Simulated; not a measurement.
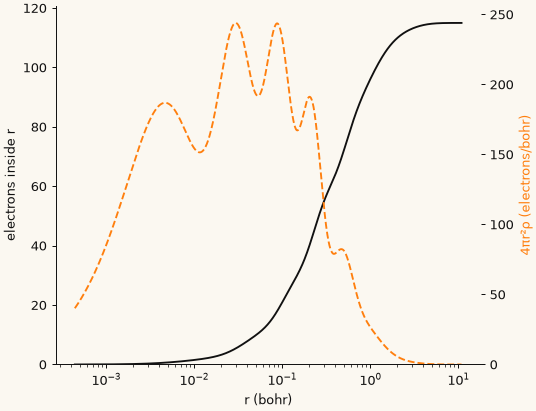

Atomic moscovium (Mc); electrons: [Rn] 5f14 6d10 7s2 7p3 (high spin). Theory: scalar-relativistic Kohn-Sham, PBE, spin-polarised, spherical densities, point nucleus (computed with the in-house radial solver).

```
Z 115
configuration [Rn] 5f14 6d10 7s2 7p3
relativity scalar-relativistic
functional pbe,pbe
spin polarised
nucleus point
c 137.035999084
```

The run was one of a batch (task.json lists them), launched with:
```bash
python run_ks.py task.json out
```

The plot shows the number of electrons inside radius r (solid) and the radial density 4πr²ρ (dashed).

Question: Read the plot.

Answer: The count levels off at 115 electrons. Half of them lie within 0.321 bohr, 90 % within 1.36 bohr and 99 % within 3.51 bohr. The radial density has minima at 0.0115, 0.0526, 0.148 and 0.386 bohr, where the count stands at 1.8, 10.4, 30.2 and 62.9; these part the shells that the density resolves.

The run behind this took 0.57 s (wall time) on one thread of Arm Neoverse N1. The host was shared with other jobs, which can slow a run.
